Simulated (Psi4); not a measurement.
# UTPSS/aug-cc-pVDZ run of AlNH2Cl (SMILES [NH2][Al][Cl])

Aim: the vertical doublet–quartet gap of AlNH2Cl at UTPSS/aug-cc-pVDZ, from 2 runs. 

The results are computed with Psi4 1.11.

1 further run of the same task is left out (set aside as unsound or not needed).

## Step 1: The structure to begin with

AlNH2Cl: 5 atoms, total charge 0, spin state doublet. SMILES: `[NH2][Al][Cl]`. The coordinates come from a PBE0-D4/def2-TZVP relaxation. This is one conformer, not always the lowest.

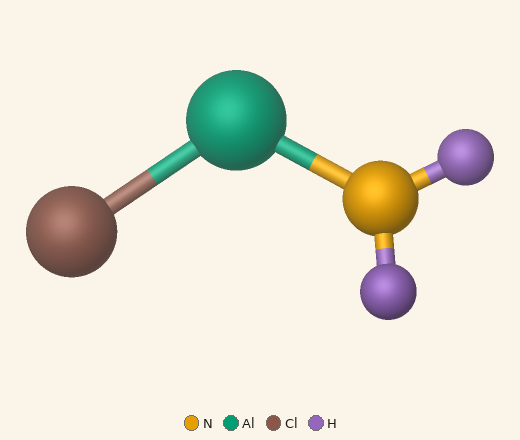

The structure, seen from a chosen angle (nitrogen amber, aluminium teal, chlorine brown, hydrogen purple).

## Step 2: A single-point energy at UTPSS/aug-cc-pVDZ

File alclh2n.inp:

```
memory 2200 mb

molecule m {
  0 2
  N
  Al 1 1.764931
  Cl 2 2.116054 1 116.66369
  H 1 1.006777 2 124.89908 3 179.97292
  H 1 1.008829 4 110.96273 2 179.98219
  symmetry c1
}

set {
  basis                aug-cc-pVDZ
  reference            uks
  puream               true
  e_convergence        1e-09
  d_convergence        1e-08
  scf_type             pk
  dft_radial_points    99
  dft_spherical_points 590
  maxiter              100
}

energy_value, wavefunction = energy("tpss", return_wfn=True)
oeprop(wavefunction, "MAYER_INDICES", "LOWDIN_CHARGES", "DIPOLE", title="TPSS")
print_variables()
```

The run is started by

```sh
$ psi4 -i alclh2n.inp -o alclh2n.out -n 1
```

alclh2n.out:

```text
Psi4 1.11 release

   => Loading Basis Set <=

    Name: AUG-CC-PVDZ
    Role: ORBITAL
    Keyword: BASIS

         ---------------------------------------------------------
                                   SCF
                              UKS Reference
                        1 Threads,   2098 MiB Core
         ---------------------------------------------------------

  ==> Geometry <==

    Molecular point group: c1
    Full point group: C1

    Geometry (in Angstrom), charge = 0, multiplicity = 2:

       Center              X                  Y                   Z               Mass
    ------------   -----------------  -----------------  -----------------  -----------------
         N            0.000003728473     0.848237099970    -1.813448471648    14.003074004430
         AL           0.000003728473     0.848237099970    -0.048517471648    26.981538530000
         CL           0.000003728473    -1.042787159114     0.901067586402    34.968852682000
         H           -0.000386535484     1.673956301997    -2.389458519153     1.007825032230
         H            0.000105543797     0.013242975404    -2.379593994296     1.007825032230

  Running in c1 symmetry.

  Rotational constants: A =      0.93283  B =      0.12195  C =      0.10785 [cm^-1]
  Rotational constants: A =  27965.66041  B =   3655.97433  C =   3233.28435 [MHz]
  Nuclear repulsion =  119.524170795089432

  Charge       = 0
  Multiplicity = 2
  Electrons    = 39
  Nalpha       = 20
  Nbeta        = 19

  ==> Algorithm <==

  SCF Algorithm Type is PK.
  DIIS enabled.
  MOM disabled.
  Fractional occupation disabled.
  Guess Type is SAD.
  Energy threshold   = 1.00e-09
  Density threshold  = 1.00e-08
  Integral threshold = 1.00e-12

  ==> Primary Basis <==

  Basis Set: AUG-CC-PVDZ
    Blend: AUG-CC-PVDZ
    Number of shells: 41
    Number of basis functions: 95
    Number of Cartesian functions: 101
    Spherical Harmonics?: true
    Max angular momentum: 2

  ==> DFT Potential <==

   => LibXC <=

    Version 7.1.2

   => Composite Functional: TPSS <=

    TPSS Meta-GGA XC Functional

    Deriv               =              1
    GGA                 =           TRUE
    Meta                =           TRUE

    Exchange Hybrid     =          FALSE
    MP2 Hybrid          =          FALSE

   => Exchange Functionals <=

    1.0000   XC_MGGA_X_TPSS

   => Correlation Functionals <=

    1.0000   XC_MGGA_C_TPSS

   => LibXC Density Thresholds  <==

    XC_MGGA_C_TPSS:  1.00E-15
    XC_MGGA_X_TPSS:  1.00E-15

   => Molecular Quadrature <=

    Radial Scheme          =       TREUTLER
    Pruning Scheme         =           NONE
    Nuclear Scheme         =       TREUTLER

    Blocking Scheme        =         OCTREE
    BS radius alpha        =              1
    Pruning alpha          =              1
    Radial Points          =             99
    Spherical Points       =            590
    Total Points           =         283317
    Total Blocks           =           2170
    Max Points             =            256
    Max Functions          =             95
    Weights Tolerance      =       1.00E-15

  ==> Integral Setup <==

  Using in-core PK algorithm.
   Calculation information:
      Number of atoms:                   5
      Number of AO shells:              41
      Number of primitives:            145
      Number of atomic orbitals:       101
      Number of basis functions:        95

      Integral cutoff                 1.00e-12
      Number of threads:                 1

  Performing in-core PK
  Using 20798160 doubles for integral storage.
  We computed 368285 shell quartets total.
  Whereas there are 371091 unique shell quartets.

  ==> DiskJK: Disk-Based J/K Matrices <==

    J tasked:                  Yes
    K tasked:                   No
    wK tasked:                  No
    Memory [MiB]:              621
    Schwarz Cutoff:          1E-12

  Cached 50.0% of DFT collocation blocks in 0.888 [GiB].

  Minimum eigenvalue in the overlap matrix is 4.1679783197E-04.
  Reciprocal condition number of the overlap matrix is 5.3773554287E-05.
    Using symmetric orthogonalization.

  ==> Pre-Iterations <==

  SCF Guess: Superposition of Atomic Densities via on-the-fly atomic UHF (no occupation information).

   -------------------------
    Irrep   Nso     Nmo
   -------------------------
     A         95      95
   -------------------------
    Total      95      95
   -------------------------

  ==> Iterations <==

                        Total Energy        Delta E     RMS |[F,P]|

   @UKS iter SAD:  -758.22933537627932   -7.58229e+02   0.00000e+00
   @UKS iter   1:  -758.20504577456450    2.42896e-02   1.09707e-02 DIIS/ADIIS
   @UKS iter   2:  -755.91100679785848    2.29404e+00   1.90053e-02 DIIS/ADIIS
   @UKS iter   3:  -758.64713560412588   -2.73613e+00   2.72127e-03 DIIS/ADIIS
   @UKS iter   4:  -758.69002124073859   -4.28856e-02   1.79498e-03 DIIS/ADIIS
   @UKS iter   5:  -758.70798611626503   -1.79649e-02   3.59450e-04 DIIS/ADIIS
   @UKS iter   6:  -758.70866879867947   -6.82682e-04   1.97327e-04 DIIS/ADIIS
   @UKS iter   7:  -758.70891709565149   -2.48297e-04   2.51126e-05 DIIS
   @UKS iter   8:  -758.70892147573863   -4.38009e-06   8.21287e-06 DIIS
   @UKS iter   9:  -758.70892193197176   -4.56233e-07   2.08524e-06 DIIS
   @UKS iter  10:  -758.70892197395574   -4.19840e-08   8.03897e-07 DIIS
   @UKS iter  11:  -758.70892197988167   -5.92593e-09   3.48698e-07 DIIS
   @UKS iter  12:  -758.70892198076501   -8.83347e-10   7.47099e-08 DIIS
   @UKS iter  13:  -758.70892198081594   -5.09317e-11   1.82290e-08 DIIS
   @UKS iter  14:  -758.70892198081754   -1.59162e-12   6.21808e-09 DIIS
  Energy and wave function converged.

  ==> Post-Iterations <==

   Electrons on quadrature grid:
      Nalpha   =   19.9999999524 ; deviation = -4.765e-08
      Nbeta    =   18.9999999165 ; deviation = -8.349e-08
      Ntotal   =   38.9999998689 ; deviation = -1.311e-07

   @Spin Contamination Metric:   2.422029239E-03
   @S^2 Expected:                7.500000000E-01
   @S^2 Observed:                7.524220292E-01
   @S   Expected:                5.000000000E-01
   @S   Observed:                5.000000000E-01

    Orbital Energies [Eh]
    ---------------------

    Alpha Occupied:

       1A   -100.989165     2A    -55.680509     3A    -14.107613
       4A     -9.228583     5A     -7.004998     6A     -7.000052
       7A     -6.999709     8A     -4.021796     9A     -2.593420
      10A     -2.592135    11A     -2.589112    12A     -0.788512
      13A     -0.748763    14A     -0.451861    15A     -0.413534
      16A     -0.347953    17A     -0.295372    18A     -0.291648
      19A     -0.240351    20A     -0.194405

    Alpha Virtual:

      21A     -0.062538    22A     -0.023677    23A     -0.009276
      24A      0.005863    25A      0.017509    26A      0.026044
      27A      0.035125    28A      0.040549    29A      0.050307
      30A      0.071873    31A      0.083817    32A      0.095687
      33A      0.096587    34A      0.106860    35A      0.111249
      36A      0.124207    37A      0.126576    38A      0.135306
      39A      0.150087    40A      0.163365    41A      0.172537
      42A      0.189968    43A      0.222240    44A      0.249702
      45A      0.254141    46A      0.280239    47A      0.288262
      48A      0.303286    49A      0.305285    50A      0.335230
      51A      0.336515    52A      0.347385    53A      0.357607
      54A      0.386062    55A      0.408046    56A      0.420184
      57A      0.441829    58A      0.456233    59A      0.492937
      60A      0.499341    61A      0.524181    62A      0.554052
      63A      0.592808    64A      0.630265    65A      0.688274
      66A      0.697816    67A      0.708199    68A      0.751259
      69A      0.755964    70A      0.769173    71A      0.882142
      72A      0.932533    73A      1.018597    74A      1.029655
      75A      1.142451    76A      1.151246    77A      1.160024
      78A      1.196343    79A      1.205472    80A      1.232851
      81A      1.324200    82A      1.664061    83A      1.737934
      84A      1.771466    85A      1.786904    86A      1.920818
      87A      1.974338    88A      2.109851    89A      2.113583
      90A      2.229005    91A      2.327355    92A      2.419220
      93A      2.475243    94A      2.936961    95A      3.150369

    Beta Occupied:

       1A   -100.988491     2A    -55.678223     3A    -14.106209
       4A     -9.227967     5A     -7.003401     6A     -6.999707
       7A     -6.999050     8A     -4.018486     9A     -2.590518
      10A     -2.588279    11A     -2.585006    12A     -0.786458
      13A     -0.745007    14A     -0.450040    15A     -0.403828
      16A     -0.341358    17A     -0.293489    18A     -0.288153
      19A     -0.239168

    Beta Virtual:

      20A     -0.142122    21A     -0.033404    22A     -0.018646
      23A     -0.000394    24A      0.019739    25A      0.024805
      26A      0.032727    27A      0.042031    28A      0.052667
      29A      0.059859    30A      0.077743    31A      0.091748
      32A      0.096940    33A      0.100113    34A      0.111252
      35A      0.114026    36A      0.127921    37A      0.134518
      38A      0.139039    39A      0.152559    40A      0.169956
      41A      0.178939    42A      0.202817    43A      0.230226
      44A      0.264634    45A      0.267514    46A      0.287355
      47A      0.299869    48A      0.314060    49A      0.315719
      50A      0.341265    51A      0.346090    52A      0.350251
      53A      0.369518    54A      0.393705    55A      0.414629
      56A      0.427123    57A      0.453432    58A      0.460204
      59A      0.503962    60A      0.504623    61A      0.528714
      62A      0.565392    63A      0.595168    64A      0.639908
      65A      0.695403    66A      0.703151    67A      0.709922
      68A      0.754075    69A      0.758668    70A      0.778830
      71A      0.884458    72A      0.935793    73A      1.021691
      74A      1.031170    75A      1.144634    76A      1.153794
      77A      1.162062    78A      1.199910    79A      1.211494
      80A      1.236600    81A      1.329489    82A      1.665352
      83A      1.739195    84A      1.773246    85A      1.791834
      86A      1.922448    87A      1.976467    88A      2.112594
      89A      2.116095    90A      2.231599    91A      2.330530
      92A      2.420967    93A      2.478509    94A      2.940336
      95A      3.153990

    Final Occupation by Irrep:
              A
    DOCC [    19 ]
    SOCC [     1 ]
    NA   [    20 ]
    NB   [    19 ]

  @UKS Final Energy:  -758.70892198081754

   => Energetics <=

    Nuclear Repulsion Energy =            119.5241707950894323
    One-Electron Energy =               -1286.3119241351707842
    Two-Electron Energy =                 462.7365415532064503
    DFT Exchange-Correlation Energy =     -54.6577101939427621
    Empirical Dispersion Energy =           0.0000000000000000
    VV10 Nonlocal Energy =                  0.0000000000000000
    Total Energy =                       -758.7089219808175358

  UHF NO Occupations:
  HONO-2 :   18  A 1.9997616
  HONO-1 :   19  A 1.9991208
  HONO-0 :   20  A 1.0000000
  LUNO+0 :   21  A 0.0008792
  LUNO+1 :   22  A 0.0002384
  LUNO+2 :   23  A 0.0000594
  LUNO+3 :   24  A 0.0000096

Computation Completed

Properties will be evaluated at   0.000000,   0.000000,   0.000000 [a0]

Properties computed using the SCF density matrix

 Multipole Moments:

 ------------------------------------------------------------------------------------
     Multipole            Electronic (a.u.)      Nuclear  (a.u.)        Total (a.u.)
 ------------------------------------------------------------------------------------

 L = 1.  Multiply by 2.5417464519 to convert [e a0] to [Debye]
 Dipole X            :          0.0001577           -0.0002703           -0.0001126
 Dipole Y            :         -1.1436059            1.7471644            0.6035584
 Dipole Z            :          4.5837108           -5.2454450           -0.6617342
 Magnitude           :                                                    0.8956422

 ------------------------------------------------------------------------------------

	total time  =         42 seconds =       0.70 minutes

Properties will be evaluated at   0.000000,   0.000000,   0.000000 [a0]

Properties computed using the TPSS density matrix

 Multipole Moments:

 ------------------------------------------------------------------------------------
     Multipole            Electronic (a.u.)      Nuclear  (a.u.)        Total (a.u.)
 ------------------------------------------------------------------------------------

 L = 1.  Multiply by 2.5417464519 to convert [e a0] to [Debye]
 Dipole X            :          0.0001577           -0.0002703           -0.0001126
 Dipole Y            :         -1.1436059            1.7471644            0.6035584
 Dipole Z            :          4.5837108           -5.2454450           -0.6617342
 Magnitude           :                                                    0.8956422

 ------------------------------------------------------------------------------------
  Lowdin Charges: (a.u.)
   Center  Symbol    Alpha    Beta     Spin     Total
       1     N     3.62449  3.51460  0.10989 -0.13910
       2    AL     6.62456  5.89135  0.73321  0.48409
       3    CL     8.58541  8.46725  0.11816 -0.05266
       4     H     0.58479  0.56836  0.01644 -0.15315
       5     H     0.58074  0.55843  0.02231 -0.13918

  Total alpha = 20.00000, Total beta = 19.00000, Total charge =  0.00000

  Mayer Bond Indices:

  Total Bond Index:
  Irrep: 1 Size: 5 x 5

                 1                   2                   3                   4                   5

    1     0.00000000000000     0.71249304450269     0.10953810997721     1.14342287452636     1.10668486380959
    2     0.71249304450269     0.00000000000000     0.96715316142264     0.00369773589921     0.00466272839700
    3     0.10953810997721     0.96715316142264     0.00000000000000     0.01740446797857     0.00290270618513
    4     1.14342287452636     0.00369773589921     0.01740446797857     0.00000000000000    -0.06086032941213
    5     1.10668486380959     0.00466272839700     0.00290270618513    -0.06086032941213     0.00000000000000

  Alpha Contribution:
  Irrep: 1 Size: 5 x 5

                 1                   2                   3                   4                   5

    1     0.00000000000000     0.25515316391405     0.05222483412380     0.56728216102223     0.55512614752135
    2     0.25515316391405     0.00000000000000     0.44528873309756     0.02011078127632    -0.00429470000838
    3     0.05222483412380     0.44528873309756     0.00000000000000     0.00545450227833    -0.00037245374914
    4     0.56728216102223     0.02011078127632     0.00545450227833     0.00000000000000    -0.03010384238512
    5     0.55512614752135    -0.00429470000838    -0.00037245374914    -0.03010384238512     0.00000000000000

  Beta Contribution:
  Irrep: 1 Size: 5 x 5

                 1                   2                   3                   4                   5

    1     0.00000000000000     0.45733988058863     0.05731327585341     0.57614071350413     0.55155871628824
    2     0.45733988058863     0.00000000000000     0.52186442832508    -0.01641304537711     0.00895742840538
    3     0.05731327585341     0.52186442832508     0.00000000000000     0.01194996570024     0.00327515993426
    4     0.57614071350413    -0.01641304537711     0.01194996570024     0.00000000000000    -0.03075648702701
    5     0.55155871628824     0.00895742840538     0.00327515993426    -0.03075648702701     0.00000000000000

  Atomic Valences:

 #  #
 Irrep: 1
      1:    3.072138892815836
      2:    1.688006670221538
      3:    1.096998445563549
      4:    1.103664748992001
      5:    1.053389968979587

  Variable Map:
  ----------------------------------------------------------------------------
  "CURRENT ENERGY"              =>    -758.708921980818
  "CURRENT REFERENCE ENERGY"    =>    -758.708921980818
  "DD SOLVATION ENERGY"         =>       0.000000000000
  "DFT FUNCTIONAL TOTAL ENERGY" =>    -758.708921980818
  "DFT TOTAL ENERGY"            =>    -758.708921980818
  "DFT VV10 ENERGY"             =>       0.000000000000
  "DFT XC ENERGY"               =>     -54.657710193943
  "GRID ELECTRONS ALPHA"        =>      19.999999952354
  "GRID ELECTRONS BETA"         =>      18.999999916508
  "GRID ELECTRONS TOTAL"        =>      38.999999868862
  "NUCLEAR REPULSION ENERGY"    =>     119.524170795089
  "ONE-ELECTRON ENERGY"         =>   -1286.311924135171
  "PCM POLARIZATION ENERGY"     =>       0.000000000000
  "PE ENERGY"                   =>       0.000000000000
  "SCF ITERATION ENERGY"        =>    -758.708921980818
  "SCF ITERATIONS"              =>      14.000000000000
  "SCF TOTAL ENERGY"            =>    -758.708921980818
  "TWO-ELECTRON ENERGY"         =>     462.736541553206
  "XC GRID RADIAL POINTS"       =>      99.000000000000
  "XC GRID SPHERICAL POINTS"    =>     590.000000000000
  "XC GRID TOTAL POINTS"        =>  283317.000000000000

  Array Variable Map:
  ----------------------------------------------------------------------------
  "CURRENT DIPOLE"              =>      -0.000112591485 ... -0.661734228897 1 by 3
  "SCF DIPOLE"                  =>      -0.000112591485 ... -0.661734228897 1 by 3
  "SCF TOTAL ENERGIES"          =>    -758.229335376279 ... -758.708921980818 1 by 15
  "TPSS DIPOLE"                 =>      -0.000112591485 ... -0.661734228897 1 by 3

    Psi4 run time: 0:00:42.55
```

Wall time 44 s (1 thread of INTEL XEON PLATINUM 8581C at 2.10GHz (Emerald Rapids), shared host); peak memory 1.4 GiB.

(Part 1 of 2 ends here.)
